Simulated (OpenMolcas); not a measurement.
**CuN$_{4}$H$_{12}$Cl (charge +1): single-point calculation (part 1 of 2)**

System: CuN$_{4}$H$_{12}$Cl, charge +1, multiplicity 2.
Method: CASPT2/ANO-RCC-VDZP, DKH2 (OpenMolcas 26.06).

The geometry comes from this level: GFN2-xTB.

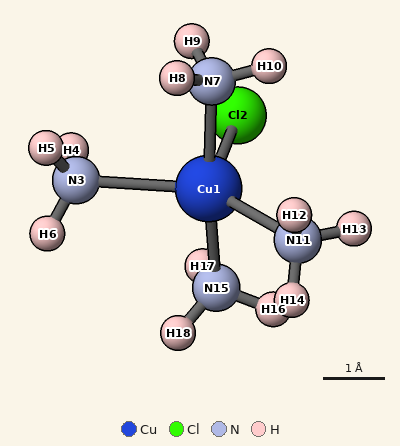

**Figure 1.** The structure (ball-and-stick view, seen at a tilt; atoms are numbered from 1 in the order of the input). Sticks mark near contacts. Bond lengths as drawn: Cl–Cu 2.33 Å, Cu–N 2.03 to 2.23 Å and H–N 1.01 to 1.02 Å.

## Input
```
* ClCuH12N4 CASPT2

&gateway
 coord
 18
 angstrom
 Cu      -0.038660       0.006040       0.145340
 Cl       0.598800       0.042450       2.381980
 N        2.066370      -0.010510      -0.587610
 H        2.614860      -0.042530       0.268130
 H        2.347840       0.817770      -1.100680
 H        2.321800      -0.815980      -1.147870
 N       -0.063450       2.032630       0.260880
 H        0.121180       2.519230      -0.609610
 H        0.666070       2.251350       0.934030
 H       -0.941630       2.359900       0.649360
 N       -2.115490      -0.014450      -0.603690
 H       -2.342840       0.816850      -1.138960
 H       -2.749220      -0.055790       0.189620
 H       -2.302060      -0.817970      -1.194290
 N       -0.056700      -2.016570       0.330390
 H       -0.962070      -2.355490       0.636720
 H        0.605180      -2.188480       1.082950
 H        0.230020      -2.528440      -0.496680
 basis = ANO-RCC-VDZP
 group = NoSym
 ricd

&seward

&rasscf
 fileorb = $CurrDir/step2.RasOrb
 spin = 2
 nactel = 15 0 0
 inactive = 35
 ras2 = 8
 orblisting = Nothing
 orbappear = Compact

&caspt2
 imaginary = 0.1
```

Launched with:
```bash
export MOLCAS_MEM=1860
pymolcas step7.input > step7.log
```

## What the program printed
```
--- Start Module: gateway ---

                                              &GATEWAY

                       available to each process: 1.9 GB of memory, 1 thread

++    Symmetry information:
      ---------------------

                    Character Table for C1

                             E
                    a        1  x, y, xy, Rz, z, xz, Ry, yz, Rx, I
--

++    Basis set information:
      ----------------------

      Basis set label: CU.ANO-RCC...5S4P2D1F.

      Electronic valence basis set:
      ------------------
      Associated Effective Charge  29.000000 au
      Associated Actual Charge     29.000000 au
      Nuclear Model: Point charge

      Shell  nPrim  nBasis  Cartesian Spherical Contaminant
         s      21       5        X
         p      15       4        X
         d      10       2                 X
         f       6       1                 X

      Basis set label: CL.ANO-RCC...4S3P1D.

      Electronic valence basis set:
      ------------------
      Associated Effective Charge  17.000000 au
      Associated Actual Charge     17.000000 au
      Nuclear Model: Point charge

      Shell  nPrim  nBasis  Cartesian Spherical Contaminant
         s      17       4        X
         p      12       3        X
         d       5       1                 X

      Basis set label: N.ANO-RCC...3S2P1D.

      Electronic valence basis set:
      ------------------
      Associated Effective Charge   7.000000 au
      Associated Actual Charge      7.000000 au
      Nuclear Model: Point charge

      Shell  nPrim  nBasis  Cartesian Spherical Contaminant
         s      14       3        X
         p       9       2        X
         d       4       1                 X

      Basis set label: H.ANO-RCC...2S1P.

      Electronic valence basis set:
      ------------------
      Associated Effective Charge   1.000000 au
      Associated Actual Charge      1.000000 au
      Nuclear Model: Point charge

      Shell  nPrim  nBasis  Cartesian Spherical Contaminant
         s       8       2        X
         p       4       1        X

      Basis set label: N.ANO-RCC...3S2P1D.

      Electronic valence basis set:
      ------------------
      Associated Effective Charge   7.000000 au
      Associated Actual Charge      7.000000 au
      Nuclear Model: Point charge

      Shell  nPrim  nBasis  Cartesian Spherical Contaminant
         s      14       3        X
         p       9       2        X
         d       4       1                 X

      Basis set label: H.ANO-RCC...2S1P.

      Electronic valence basis set:
      ------------------
      Associated Effective Charge   1.000000 au
      Associated Actual Charge      1.000000 au
      Nuclear Model: Point charge

      Shell  nPrim  nBasis  Cartesian Spherical Contaminant
         s       8       2        X
         p       4       1        X

      Basis set label: N.ANO-RCC...3S2P1D.

      Electronic valence basis set:
      ------------------
      Associated Effective Charge   7.000000 au
      Associated Actual Charge      7.000000 au
      Nuclear Model: Point charge

      Shell  nPrim  nBasis  Cartesian Spherical Contaminant
         s      14       3        X
         p       9       2        X
         d       4       1                 X

      Basis set label: H.ANO-RCC...2S1P.

      Electronic valence basis set:
      ------------------
      Associated Effective Charge   1.000000 au
      Associated Actual Charge      1.000000 au
      Nuclear Model: Point charge

      Shell  nPrim  nBasis  Cartesian Spherical Contaminant
         s       8       2        X
         p       4       1        X

      Basis set label: N.ANO-RCC...3S2P1D.

      Electronic valence basis set:
      ------------------
      Associated Effective Charge   7.000000 au
      Associated Actual Charge      7.000000 au
      Nuclear Model: Point charge

      Shell  nPrim  nBasis  Cartesian Spherical Contaminant
         s      14       3        X
         p       9       2        X
         d       4       1                 X

      Basis set label: H.ANO-RCC...2S1P.

      Electronic valence basis set:
      ------------------
      Associated Effective Charge   1.000000 au
      Associated Actual Charge      1.000000 au
      Nuclear Model: Point charge

      Shell  nPrim  nBasis  Cartesian Spherical Contaminant
         s       8       2        X
         p       4       1        X
--

++    Molecular structure info:
      -------------------------

                    ************************************************
                    **** Cartesian Coordinates / bohr, angstrom ****
                    ************************************************

     Center  Label                x              y              z                     x              y              z
        1      CU1             -0.073057       0.011414       0.274653             -0.038660       0.006040       0.145340
        2      CL2              1.131568       0.080219       4.501290              0.598800       0.042450       2.381980
        3      N3               3.904873      -0.019861      -1.110422              2.066370      -0.010510      -0.587610
        4      H4               4.941369      -0.080370       0.506692              2.614860      -0.042530       0.268130
        5      H5               4.436775       1.545361      -2.079984              2.347840       0.817770      -1.100680
        6      H6               4.387566      -1.541979      -2.169160              2.321800      -0.815980      -1.147870
        7      N7              -0.119903       3.841114       0.492992             -0.063450       2.032630       0.260880
        8      H8               0.228997       4.760655      -1.151996              0.121180       2.519230      -0.609610
        9      H9               1.258690       4.254435       1.765061              0.666070       2.251350       0.934030
       10      H10             -1.779423       4.459565       1.227113             -0.941630       2.359900       0.649360
       11      N11             -3.997697      -0.027307      -1.140809             -2.115490      -0.014450      -0.603690
       12      H12             -4.427326       1.543623      -2.152322             -2.342840       0.816850      -1.138960
       13      H13             -5.195273      -0.105428       0.358330             -2.749220      -0.055790       0.189620
       14      H14             -4.350263      -1.545739      -2.256881             -2.302060      -0.817970      -1.194290
       15      N15             -0.107147      -3.810765       0.624347             -0.056700      -2.016570       0.330390
       16      H16             -1.818049      -4.451231       1.203226             -0.962070      -2.355490       0.636720
       17      H17              1.143624      -4.135628       2.046479              0.605180      -2.188480       1.082950
       18      H18              0.434675      -4.778059      -0.938589              0.230020      -2.528440      -0.496680

                    *************************************************
                    **** InterNuclear Distances / bohr, angstrom ****
                    *************************************************

     Atom centers         bohr        angstrom
    6 H6        3 N3      1.915923        1.013863
   18 H18      15 N15     1.916246        1.014034
   16 H16      15 N15     1.916372        1.014100
    5 H5        3 N3      1.916479        1.014157
    8 H8        7 N7      1.916578        1.014209
   10 H10       7 N7      1.917139        1.014506
   12 H12      11 N11     1.917175        1.014525
   14 H14      11 N11
   13 H13      11 N11     1.920341        1.016201
    9 H9        7 N7      1.920810        1.016449
   17 H17      15 N15     1.921569        1.016850
    4 H4        3 N3      1.921729        1.016935
    6 H6        5 H5      3.089020        1.634639
   14 H14      12 H12     3.092091        1.636264
   10 H10       9 H9      3.092183        1.636313
   17 H17      16 H16     3.095511        1.638074
    5 H5        4 H4      3.096532        1.638614
    6 H6        4 H4      3.098900        1.639867
   13 H13      12 H12     3.100401        1.640661
   14 H14      13 H13     3.102880        1.641974
   18 H18      16 H16     3.125533        1.653961
   10 H10       8 H8      3.128029        1.655281
    9 H9        8 H8      3.134605        1.658761
   18 H18      17 H17     3.134639        1.658779
    7 N7        1 CU1     3.836205        2.030032
   15 N15       1 CU1     3.838294        2.031138
   11 N11       1 CU1     4.172269        2.207870
    3 N3        1 CU1     4.212284        2.229045
    2 CL2       1 CU1     4.395488        2.325992
   17 H17       1 CU1     4.670935        2.471753
    9 H9        1 CU1     4.690212        2.481954
   10 H10       1 CU1     4.858488        2.571001
   17 H17       2 CL2     4.878484        2.581583
   16 H16       1 CU1     4.880824        2.582821
   18 H18       1 CU1     4.966770        2.628301
    8 H8        1 CU1     4.968083        2.628996
    9 H9        2 CL2     4.992714        2.642030
    4 H4        1 CU1     5.020631        2.656803
   13 H13       1 CU1     5.124232        2.711627
   16 H16      14 H14     5.179414        2.740828
   12 H12      10 H10     5.189864        2.746358
   14 H14       1 CU1     5.208443        2.756190
   12 H12       1 CU1     5.215125        2.759725
   18 H18       6 H6      5.254700        2.780667
    5 H5        1 CU1     5.313745        2.811913
    6 H6        1 CU1     5.318121        2.814228
    8 H8        5 H5      5.376306        2.845019
   16 H16      11 N11     5.460446        2.889544
    4 H4        2 CL2     5.522426        2.922342
   11 N11      10 H10     5.537130        2.930123
   12 H12       7 N7      5.552481        2.938246
   16 H16      13 H13     5.568258        2.946595
   15 N15      14 H14     5.606768        2.966974
   15 N15       2 CL2     5.630707        2.979642
    7 N7        2 CL2     5.637106        2.983028
--

            Nuclear Potential Energy            629.28936646 au

--- Stop Module: gateway /rc=_RC_ALL_IS_WELL_ ---
--- Module gateway spent 3 seconds ---

--- Start Module: seward ---

                                              &SEWARD

                       available to each process: 1.9 GB of memory, 1 thread

               SEWARD will generate:
                  Multipole Moment integrals up to order  2
                  Kinetic Energy integrals
                  Nuclear Attraction integrals (point charge)
                  One-Electron Hamiltonian integrals
                  Velocity integrals
                  Relativistic Douglas-Kroll-Hess integrals:
                    - Parametrization         : EXP
                    - DKH order of Hamiltonian: 2
                    - DKH order of Properties : 0
                         - multipole moment operators
                         - electric potential operators
                         - contact operators
                  Orbital angular momentum around (  0.1792   0.0194   0.9346 )
                  Velocity quadrupole around (  0.1792   0.0194   0.9346 )
                  Atomic mean-field integrals
                  RI decomposed two-electron repulsion integrals stored Cholesky style
                   - acCD auxiliary basis
                   - CD Threshold:   1.00E-04

                   Integrals are discarded if absolute value <: 1.00E-14
                   Integral cutoff threshold is set to       <: 1.00E-16

            Nuclear Potential Energy            629.28936646 au

      Basis set specifications :
      Symmetry species         a
      Basis functions          168

--- Stop Module: seward /rc=_RC_ALL_IS_WELL_ ---
--- Module seward spent 11 seconds ---

--- Start Module: rasscf ---

                                              &RASSCF

                       available to each process: 1.9 GB of memory, 1 thread

      Header of the ONEINT file:
      --------------------------

      OrdInt status: non-squared

      Cartesian coordinates in angstrom:
      -----------------------------------------------------
      No.  Label        X            Y            Z
      -----------------------------------------------------
       1   CU1       -0.03866000   0.00604000   0.14534000
       2   CL2        0.59880000   0.04245000   2.38198000
       3   N3         2.06637000  -0.01051000  -0.58761000
       4   H4         2.61486000  -0.04253000   0.26813000
       5   H5         2.34784000   0.81777000  -1.10068000
       6   H6         2.32180000  -0.81598000  -1.14787000
       7   N7        -0.06345000   2.03263000   0.26088000
       8   H8         0.12118000   2.51923000  -0.60961000
       9   H9         0.66607000   2.25135000   0.93403000
      10   H10       -0.94163000   2.35990000   0.64936000
      11   N11       -2.11549000  -0.01445000  -0.60369000
      12   H12       -2.34284000   0.81685000  -1.13896000
      13   H13       -2.74922000  -0.05579000   0.18962000
      14   H14       -2.30206000  -0.81797000  -1.19429000
      15   N15       -0.05670000  -2.01657000   0.33039000
      16   H16       -0.96207000  -2.35549000   0.63672000
      17   H17        0.60518000  -2.18848000   1.08295000
      18   H18        0.23002000  -2.52844000  -0.49668000
      -----------------------------------------------------
      Nuclear repulsion energy =  629.28936646

++    Wave function specifications:
      -----------------------------

      Number of closed shell electrons          70
      Number of electrons in active shells      15
      Max number of holes in RAS1 space          0
      Max nr of electrons in RAS3 space          0
      Number of inactive orbitals               35
      Number of active orbitals                  8
      Number of secondary orbitals             125
      Spin quantum number                      0.5
      State symmetry                             1
--

++    Orbital specifications:
      -----------------------

      Symmetry species                           1
                                                 a
      Frozen orbitals                            0
      Inactive orbitals                         35
      Active orbitals                            8
      RAS1 orbitals                              0
      RAS2 orbitals                              8
      RAS3 orbitals                              0
      Secondary orbitals                       125
      Deleted orbitals                           0
      Number of basis functions                168
--

++    CI expansion specifications:
      ----------------------------

      Number of CSFs                             8
      Number of determinants                     8
      Number of root(s) required                 1
      Root chosen for geometry opt.              1
      CI root used                               1

      highest root included in the CI            1
      max. size of the explicit Hamiltonian      8
--

++    Optimization specifications:
      ----------------------------

      RASSCF algorithm: LK RI/DF
      Maximum number of macro iterations       200
      Maximum number of SX iterations          100
      Threshold for RASSCF energy            1.000E-08
      Threshold for max MO rotation          1.000E-01
      Threshold for max BLB element          1.000E-04
      Level shift parameter                  5.000E-01
      Make Quasi-Newton update
--

      The MO-coefficients are taken from the file:
      step2.RasOrb
      Title: RASSCF average (pseudo-natural) orbitals

      Total molecular charge    1.00
```

Cost: the OpenMolcas run behind this (18 atoms in its input) needed 60 s on one thread of Arm Neoverse V2. The host was shared with other jobs, which can slow a run.
